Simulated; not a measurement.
Nudged elastic band of C2H5FOSi (part 2 of 2)

The same run, continued: C2H5FOSi; RKS PBE-D4/def2-SVP. It belongs to a series of runs on one base structure; here: band between the two ends.

Geometry of the input (Å):
```
F  -2.6776  0.8564  0.3417
C  -1.5117  1.1321  0.9466
C  -0.3443  0.5717  0.5747
O  -0.2510  -0.3210  -0.4481
Si 1.1716  -1.0817  -0.9607
H  -1.5842  1.8553  1.7737
H  0.5721  0.8528  1.1256
H  0.7568  -1.9680  -2.0912
H  1.7721  -1.8871  0.1612
H  2.1794  -0.0617  -1.4207
```

Log, continued
```
NEB iter  38: max|band force component| = 5.882e-2 eV/Å  barrier→ = 2.8190 eV  barrier← = 0.6151 eV  CI = image 5  Δτ_max = 0.1000 Å  (273 SCF iters)
the calculation of the forces begins
reference -14774.75966277 eV, -542.9624029151 hartree; 24, 24 occupied and 75, 75 virtual orbitals, 1093 factors
1093 factors; their error is unknown
mean field -14774.18128562 eV, -542.9411479467 hartree, gradient 1.0e-5 eV, S^2 0.000000; 1 other end points of the search recorded, 0 dependent functions left out
the calculation of the forces begins
reference -14774.18131793 eV, -542.9411491340 hartree; 24, 24 occupied and 75, 75 virtual orbitals, 1093 factors
NEB iter  39: max|band force component| = 4.866e-2 eV/Å  barrier→ = 2.8181 eV  barrier← = 0.6143 eV  CI = image 5  Δτ_max = 0.0000 Å  (540 SCF iters)
```

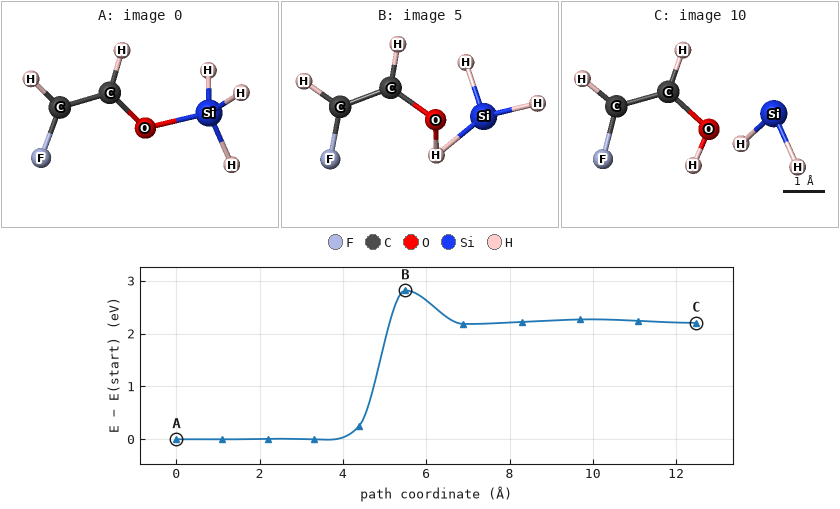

*Images of the last band (counted from 0; ball-and-stick, seen at a tilt) above the energy along the path; the line is a cubic interpolation that uses the forces.*

The highest image is number 5, 2.818 eV above the start and 0.614 eV above the end (the climbing image); the end lies 2.204 eV above the start. The path is 12.48 Å long. The band converged in 39 iterations.

```
Total energy: -14774.36925198 eV, -542.9480555831 hartree
Atom 0 at    -1.496190     1.939096    -0.271362 Å, force    -0.001784     0.001290    -0.018772 eV/Å
Atom 1 at    -1.068680     1.267427     0.810359 Å, force     0.007077     0.001498     0.030565 eV/Å
Atom 2 at    -0.555036     0.026075     0.721067 Å, force     0.011736    -0.016519    -0.027067 eV/Å
Atom 3 at    -0.450520    -0.667204    -0.458804 Å, force    -0.021043    -0.011314     0.014333 eV/Å
Atom 4 at     1.369272    -0.897594    -1.272858 Å, force     0.013079     0.005693    -0.004238 eV/Å
Atom 5 at    -1.178940     1.810180     1.761574 Å, force    -0.001965     0.003443    -0.004890 eV/Å
Atom 6 at    -0.171207    -0.491519     1.616837 Å, force    -0.003291     0.004950     0.007834 eV/Å
Atom 7 at     1.438939    -2.409054    -1.413394 Å, force    -0.001185     0.000792     0.000444 eV/Å
Atom 8 at     2.225908    -0.630325    -0.044599 Å, force    -0.000859    -0.002165    -0.000010 eV/Å
Atom 9 at    -0.030347     0.001718    -1.445917 Å, force    -0.001764     0.012333     0.001801 eV/Å
Dipole moment:     0.080317     0.026016     0.339139 e Å
this run last wrote the band of iteration 39 to [file]
```

The last band as extended XYZ (Å, eV, eV/Å)
```
10
Properties=species:S:1:pos:R:3:forces:R:3 image=0 energy=-14777.18737
F    -2.6776    0.8564    0.3417    0.0086   0.0058   0.0080
C    -1.5117    1.1321    0.9466   -0.0148  -0.0035  -0.0081
C    -0.3443    0.5717    0.5747    0.0127  -0.0049  -0.0047
O    -0.2510   -0.3210   -0.4481   -0.0149  -0.0035  -0.0041
Si    1.1716   -1.0817   -0.9607    0.0069   0.0021   0.0042
H    -1.5842    1.8553    1.7737    0.0056  -0.0012   0.0005
H     0.5721    0.8528    1.1256   -0.0030   0.0036   0.0030
H     0.7568   -1.9680   -2.0912    0.0025   0.0008   0.0012
H     1.7721   -1.8871    0.1612   -0.0017  -0.0008  -0.0001
H     2.1794   -0.0617   -1.4207   -0.0019   0.0016   0.0001
10
Properties=species:S:1:pos:R:3:forces:R:3 image=1 energy=-14777.19007
F    -2.4972    1.2554    0.0475   -0.0014  -0.0005   0.0006
C    -1.4635    1.1888    0.9002    0.0009   0.0005   0.0005
C    -0.4004    0.3854    0.7032    0.0012   0.0021  -0.0005
O    -0.2971   -0.4597   -0.3594   -0.0030  -0.0018  -0.0008
Si    1.1649   -1.0310   -0.9950    0.0017   0.0011   0.0001
H    -1.5556    1.8392    1.7840   -0.0009  -0.0003   0.0002
H     0.4096    0.3876    1.4567    0.0011   0.0000  -0.0008
H     0.7911   -2.1500   -1.9140   -0.0001   0.0002  -0.0003
H     2.0443   -1.5208    0.1264   -0.0006  -0.0008   0.0004
H     1.8871    0.0540   -1.7467    0.0010  -0.0006   0.0006
10
Properties=species:S:1:pos:R:3:forces:R:3 image=2 energy=-14777.17776
F    -2.1249    1.4375   -0.2447   -0.0150  -0.0010  -0.0011
C    -1.3245    1.2290    0.8109    0.0132   0.0001  -0.0012
C    -0.4458    0.2106    0.8713    0.0056   0.0044  -0.0008
O    -0.3281   -0.7346   -0.1061   -0.0040   0.0045   0.0013
Si    1.0929   -0.9953   -0.9920    0.0029  -0.0027  -0.0025
H    -1.4517    1.9535    1.6310   -0.0054  -0.0028   0.0009
H     0.1873    0.1034    1.7722    0.0021   0.0000  -0.0004
H     0.8279   -2.2166   -1.8145   -0.0024   0.0008  -0.0012
H     2.2501   -1.2245   -0.0544   -0.0015  -0.0032   0.0022
H     1.4002    0.1858   -1.8708    0.0045   0.0000   0.0027
10
Properties=species:S:1:pos:R:3:forces:R:3 image=3 energy=-14777.18690
F    -1.6533    1.4454   -0.4870    0.0444  -0.0273  -0.0300
C    -1.1564    1.1918    0.7352   -0.0166  -0.0053   0.0059
C    -0.4728    0.0699    1.0320   -0.0187   0.0030   0.0191
O    -0.2394   -0.9555    0.1601    0.0178   0.0358   0.0005
Si    1.0026   -0.9187   -0.9970   -0.0023  -0.0141  -0.0118
H    -1.3625    1.9775    1.4788   -0.0005   0.0018   0.0116
H    -0.1069   -0.0671    2.0658    0.0045  -0.0104   0.0025
H     0.8570   -2.1937   -1.7677   -0.0099   0.0023   0.0033
H     2.3442   -0.8728   -0.3135   -0.0070   0.0077  -0.0036
H     0.8707    0.2720   -1.9036   -0.0117   0.0064   0.0025
10
Properties=species:S:1:pos:R:3:forces:R:3 image=4 energy=-14776.93103
F    -1.5049    1.8101   -0.3276    0.0199  -0.1225  -0.0337
C    -1.0646    1.2244    0.7985    0.0050  -0.0662  -0.0089
C    -0.5617   -0.0248    0.8699   -0.0286  -0.0463   0.1882
O    -0.4410   -0.9334   -0.1373    0.0413  -0.2972   0.3386
Si    1.0066   -0.9087   -1.0378   -0.4279  -0.0011   0.2690
H    -1.1634    1.8496    1.7012    0.0122   0.0202  -0.0354
H    -0.2054   -0.3746    1.8525   -0.0600   0.0753   0.2551
H     1.3152   -2.2980   -1.5293   -0.1706   0.1514  -0.1721
H     2.1687   -0.4938   -0.1673   -0.0776   0.1295  -0.1241
H     0.5336    0.0980   -2.0199    0.6863   0.1570  -0.6766
10
Properties=species:S:1:pos:R:3:forces:R:3 image=6 energy=-14775.00395
F    -1.5156    1.9745   -0.1423    0.0124  -0.0174  -0.0222
C    -1.0962    1.1498    0.8430    0.0096   0.0280   0.0259
C    -0.4564    0.0119    0.5354    0.0210  -0.0481  -0.0200
O    -0.2142   -0.3694   -0.7750    0.0068   0.0446  -0.0480
Si    1.6291   -1.1475   -1.4215    0.0130  -0.0019   0.0414
H    -1.3220    1.4886    1.8635    0.0013  -0.0014   0.0003
H    -0.0681   -0.7052    1.2686   -0.0188   0.0003   0.0072
H     1.3249   -2.3809   -0.5411    0.0023  -0.0209  -0.0010
H     2.3063   -0.4110   -0.2369    0.0081   0.0125  -0.0124
H    -0.5045    0.3381   -1.3909   -0.0557   0.0042   0.0289
10
Properties=species:S:1:pos:R:3:forces:R:3 image=7 energy=-14774.96605
F    -1.9673    1.5405   -0.2040   -0.0012   0.0105   0.0032
C    -1.1635    1.2052    0.8318   -0.0130   0.0067  -0.0229
C    -0.2893    0.1981    0.6829    0.0234  -0.0254   0.0078
O    -0.1913   -0.5113   -0.5013   -0.0122   0.0018  -0.0014
Si    1.6732   -0.8689   -1.4754   -0.0015   0.0089  -0.0145
H    -1.3076    1.7967    1.7460    0.0066  -0.0071   0.0072
H     0.4144   -0.1373    1.4543   -0.0038  -0.0093  -0.0006
H     1.4204   -2.3849   -1.3106    0.0031  -0.0105   0.0267
H     2.3170   -0.7593   -0.0706    0.0013   0.0112  -0.0027
H    -0.8228   -0.1299   -1.1500   -0.0026   0.0133  -0.0027
10
Properties=species:S:1:pos:R:3:forces:R:3 image=8 energy=-14774.91954
F    -2.2191    1.0939   -0.1281   -0.0084   0.0095   0.0027
C    -1.2437    1.2243    0.7997    0.0012  -0.0067  -0.0121
C    -0.1725    0.4189    0.7415    0.0012   0.0030   0.0081
O    -0.0403   -0.5536   -0.2309   -0.0050  -0.0004   0.0014
Si    1.7813   -0.7181   -1.3681    0.0058   0.0040  -0.0086
H    -1.4200    1.9978    1.5595    0.0018  -0.0028   0.0031
H     0.6679    0.4596    1.4457    0.0029  -0.0118  -0.0038
H     1.1757   -2.0525   -1.8728   -0.0039  -0.0079   0.0085
H     2.3729   -1.4113   -0.1151    0.0045   0.0088   0.0048
H    -0.8190   -0.5100   -0.8285   -0.0002   0.0043  -0.0040
10
Properties=species:S:1:pos:R:3:forces:R:3 image=9 energy=-14774.94539
F    -2.3476    0.6446    0.1028    0.0040  -0.0077   0.0069
C    -1.3165    1.1928    0.7850   -0.0117   0.0004  -0.0042
C    -0.0992    0.6353    0.7076    0.0073  -0.0058  -0.0068
O     0.1458   -0.5036   -0.0320    0.0020   0.0109   0.0287
Si    1.9453   -0.7713   -1.1440    0.0092  -0.0020  -0.0015
H    -1.5664    2.0826    1.3787   -0.0034   0.0024  -0.0052
H     0.7913    1.0258    1.2154   -0.0014   0.0166  -0.0027
H     1.0214   -1.5006   -2.1553   -0.0028   0.0210  -0.0128
H     2.1749   -2.0758   -0.3471   -0.0065  -0.0277   0.0001
H    -0.6658   -0.7809   -0.5082    0.0032  -0.0081  -0.0026
10
Properties=species:S:1:pos:R:3:forces:R:3 image=10 energy=-14774.98347
F    -2.3020    0.2975    0.3024    0.0036   0.0030  -0.0009
C    -1.3149    1.1369    0.6902    0.0057  -0.0061  -0.0005
C    -0.0416    0.7158    0.6645   -0.0098  -0.0011  -0.0016
O     0.2984   -0.5643    0.2691   -0.0078   0.0120   0.0063
Si    2.0075   -0.8850   -0.9323   -0.0027   0.0006  -0.0056
H    -1.6472    2.1327    1.0140    0.0033  -0.0029   0.0006
H     0.8250    1.3291    0.9435   -0.0001  -0.0019  -0.0014
H     1.0668   -0.7834   -2.1630    0.0025   0.0008   0.0023
H     1.6954   -2.3892   -0.7506    0.0008  -0.0030   0.0012
H    -0.5042   -1.0413   -0.0350    0.0044  -0.0014  -0.0004
```

Key numbers

```json
{"quantity": "outcome", "value": "converged"}
{"quantity": "highest image above the start", "value": "2.818 eV"}
{"quantity": "highest image above the end", "value": "0.614 eV"}
{"quantity": "wall time", "value": "7.7 min (CPU time 15 min)"}
{"quantity": "peak memory", "value": "0.13 GiB"}
```

Notes

Whether the highest image is a saddle point, and of what order, was not checked.

Hardware used: 2 threads of Arm Neoverse V2. The host was shared with other jobs. The program was a development build.
